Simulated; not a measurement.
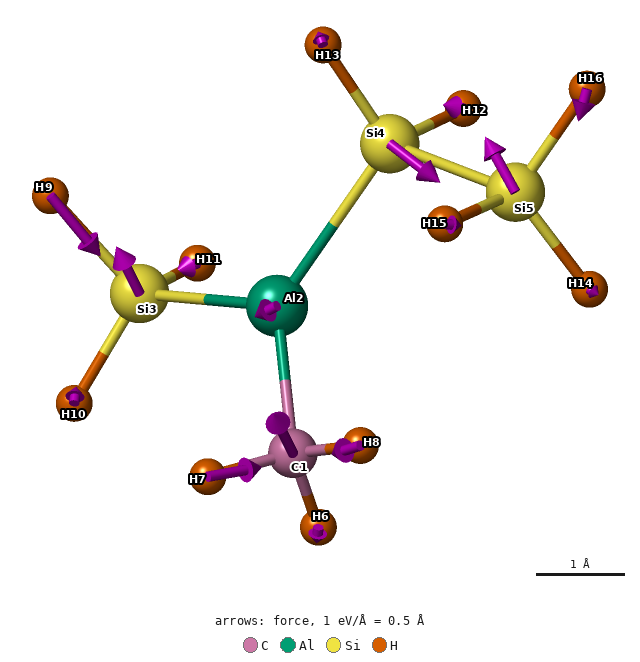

Starting geometry of CH₁₁AlSi₃ with the computed forces as purple arrows. The picture is a ball-and-stick view, seen from a free direction.

The run prepares the start of a later molecular dynamics calculation, from a guessed geometry.

Theory: UKS r2SCAN/STO-3G. (collinear spin; force threshold 0.02 eV/Å; at most 40 steps)

> Is this structure relaxed? If not, where do the atoms go?

It isn't relaxed: the largest force vector, on C1, is 2.22 eV/Å. The final displacements have little in common with the starting forces (cosine between the two patterns 0.28). After 6 accepted moves (8 points after the start) the energy has fallen by 7.84 kcal/mol. The largest force component goes from 1.7 to 0.0081 eV/Å. The line search rejected the trial steps at points 4, 6 of the run, counted from 0. The largest move after the best rigid fit is that of H15, 0.25 Å. Largest moves by element: H 0.25 Å, Si 0.14 Å, C 0.07 Å, Al 0.05 Å. Among the contacts that change: Si3–H9 1.537 → 1.449 Å, Si4–Si5 2.296 → 2.252 Å, C1–H7 1.141 → 1.098 Å, C1–H8 1.127 → 1.096 Å. Bond angles that change, for instance: Al2–Si4–Si5 108.2° → 116.8°, H12–Si4–H13 110.4° → 104.0°, H10–Si3–H11 110.2° → 105.7°.

Limits of the set-up: STO-3G is a minimal basis, so the numbers are rough.

Cost: the r2SCAN/STO-3G relaxation behind this (16 atoms in its input) took 3.3 min of wall time on one thread of AMD EPYC (Zen 3), with a peak memory of 0.25 GiB. The command was `dft run input.yaml --threads 1 --pin off --max-ram 2048MiB --backend cpu --events-out ev --progress --plain --runs-dir out`. The host was shared, so the time is rough. The program was a development build.
